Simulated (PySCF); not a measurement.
Run report: C$_{3}$H$_{8}$O$_{3}$S, NMR shielding calculation

- system: C$_{3}$H$_{8}$O$_{3}$S
- method: GIAO PBE0/pcSseg-1 NMR shielding, non-relativistic, gas phase (PySCF 2.14.0)

The geometry comes from this level: GFN2-xTB, MD frame at 2943 fs, 900 K. Figures and captions count atoms from 1; the log counts them from 0 in places.

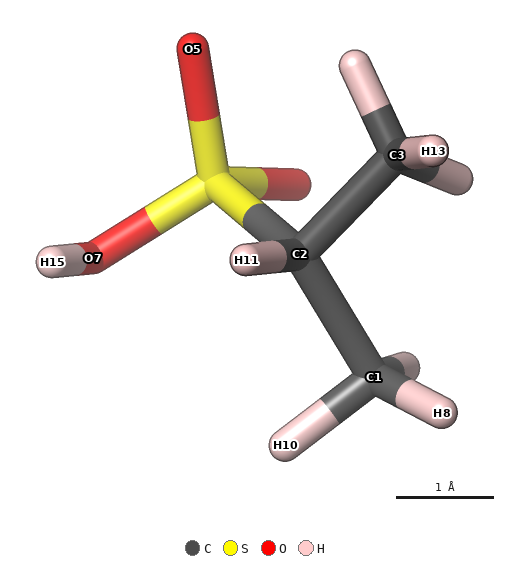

Figure 1. The structure (stick view, seen at a tilt; atoms are numbered from 1 in the order of the input). Bond lengths as drawn: C–C 1.48 to 1.58 Å, C–H 1.01 to 1.17 Å, C–S 1.78 Å, H–O 0.92 Å and O–S 1.44 to 1.50 Å.

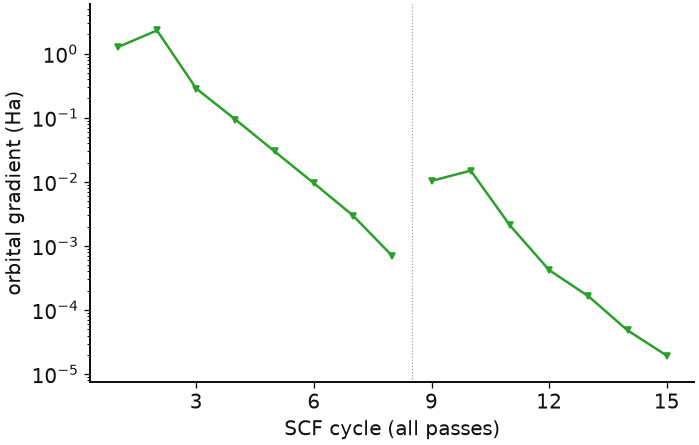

Figure 2. Convergence of the self-consistent field: orbital gradient against the SCF cycle. The dotted line marks the change from a coarse to the final integration grid. The first 8 cycles use a coarse grid, the final grid takes over at cycle 9, and the field converges after 15 cycles in all.

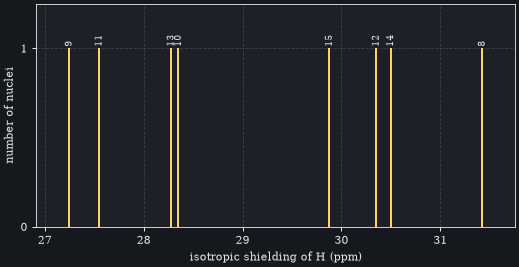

Figure 3. Isotropic shieldings of the hydrogen nuclei in this fixed geometry, labelled by atom number; shielding grows to the right, so chemical shift grows to the left. The least shielded is H9 (27.2 ppm), the most shielded H8 (31.4 ppm).

The input and output of the run follow.

The input
```
{"job": {"kind": "nmr", "xc": "PBE0", "basis": "pcSseg-1", "pop": false}, "charge": 0, "multiplicity": 1}
C      4.535778     2.447293    -5.361348
C      4.127359     2.605246    -3.840238
C      4.786199     3.821613    -3.302015
S      2.394794     2.999720    -3.764934
O      2.253818     3.612756    -2.433053
O      2.078569     3.935690    -4.810783
O      1.606122     1.740945    -3.954448
H      5.561493     2.425893    -5.499036
H      3.889332     3.104789    -6.082138
H      4.174484     1.347593    -5.440583
H      4.477395     1.873846    -3.096614
H      4.674337     4.336125    -4.192787
H      5.817524     3.711425    -2.774385
H      4.273921     4.162879    -2.496660
H      1.934504     1.152929    -3.334207
```

The first line tells a small driver script what to run in PySCF; the rest is the geometry in Å.

Command:
```bash
OMP_NUM_THREADS=1 python <driver script> task.json out
```

Log
```
coarse grid: 13104 points
cycle   1  E = -741.9088191046  dE =  1.970e+00  |g| = 1.263e+00  |ddm| = 3.634e+00
cycle   2  E = -741.2373704787  dE =  6.714e-01  |g| = 2.299e+00  |ddm| = 2.907e+00
cycle   3  E = -742.1855552921  dE = -9.482e-01  |g| = 2.852e-01  |ddm| = 2.140e+00
cycle   4  E = -742.2003396485  dE = -1.478e-02  |g| = 9.367e-02  |ddm| = 2.689e-01
cycle   5  E = -742.2016927167  dE = -1.353e-03  |g| = 2.980e-02  |ddm| = 6.886e-02
cycle   6  E = -742.2018580511  dE = -1.653e-04  |g| = 9.502e-03  |ddm| = 2.915e-02
cycle   7  E = -742.2018734122  dE = -1.536e-05  |g| = 2.966e-03  |ddm| = 8.786e-03
cycle   8  E = -742.2018749794  dE = -1.567e-06  |g| = 6.958e-04  |ddm| = 2.707e-03
final grid: 121976 points
cycle   9  E = -742.2771466823  dE = -3.437e-05  |g| = 1.033e-02  |ddm| = 2.773e-02
cycle  10  E = -742.2771227091  dE =  2.397e-05  |g| = 1.495e-02  |ddm| = 2.044e-02
cycle  11  E = -742.2771673953  dE = -4.469e-05  |g| = 2.089e-03  |ddm| = 1.305e-02
cycle  12  E = -742.2771681774  dE = -7.822e-07  |g| = 4.193e-04  |ddm| = 1.843e-03
cycle  13  E = -742.2771682079  dE = -3.049e-08  |g| = 1.641e-04  |ddm| = 4.341e-04
cycle  14  E = -742.2771682125  dE = -4.578e-09  |g| = 4.808e-05  |ddm| = 1.462e-04
cycle  15  E = -742.2771682129  dE = -3.802e-10  |g| = 1.942e-05  |ddm| = 4.697e-05
converged SCF energy = -742.2771682129

GIAO shielding tensors (ppm)
atom      isotropic    diamagn.    paramagn.     s11        s22        s33       span
  0 C      163.641     262.696     -99.055    141.499    167.585    181.838     40.339
  1 C      128.610     242.358    -113.748     97.552    114.914    173.365     75.813
  2 C      163.408     248.889     -85.481    131.753    167.174    191.297     59.544
  3 S      177.720    1054.937    -877.217     36.912    184.233    312.016    275.103
  4 O       88.154     406.076    -317.922     42.754     84.087    137.620     94.865
  5 O      136.987     386.252    -249.265    107.683    140.975    162.304     54.620
  6 O      189.697     400.833    -211.136    140.138    159.129    269.825    129.687
  7 H       31.424      28.655       2.769     26.822     29.082     38.370     11.548
  8 H       27.247      26.774       0.474     22.421     28.147     31.174      8.753
  9 H       28.352      28.326       0.026     23.138     27.082     34.834     11.696
 10 H       27.550      36.806      -9.256     23.279     27.470     31.900      8.620
 11 H       30.352      27.568       2.784     25.504     30.157     35.396      9.892
 12 H       28.278      22.604       5.674     24.330     25.802     34.700     10.370
 13 H       30.498      29.421       1.077     23.689     32.479     35.326     11.637
 14 H       29.878      47.776     -17.898     22.566     26.102     40.967     18.401
```

Results in brief

| quantity | value |
| --- | --- |
| outcome | converged |
| total energy | −742.277168 hartree |
| HOMO | −8.30 eV |
| LUMO | 0.23 eV |
| dipole moment | 5.28 D |
| isotropic shielding, C | 128.6 to 163.6 ppm |
| isotropic shielding, S | 177.7 ppm |
| isotropic shielding, O | 88.2 to 189.7 ppm |
| isotropic shielding, H | 27.2 to 31.4 ppm |
| hardware | 1 CPU thread, shared host |
| wall time | 17 s |
| peak memory | 0.78 GiB |

Hardware: one thread of AMD EPYC 7B13. The machine was shared with other jobs.
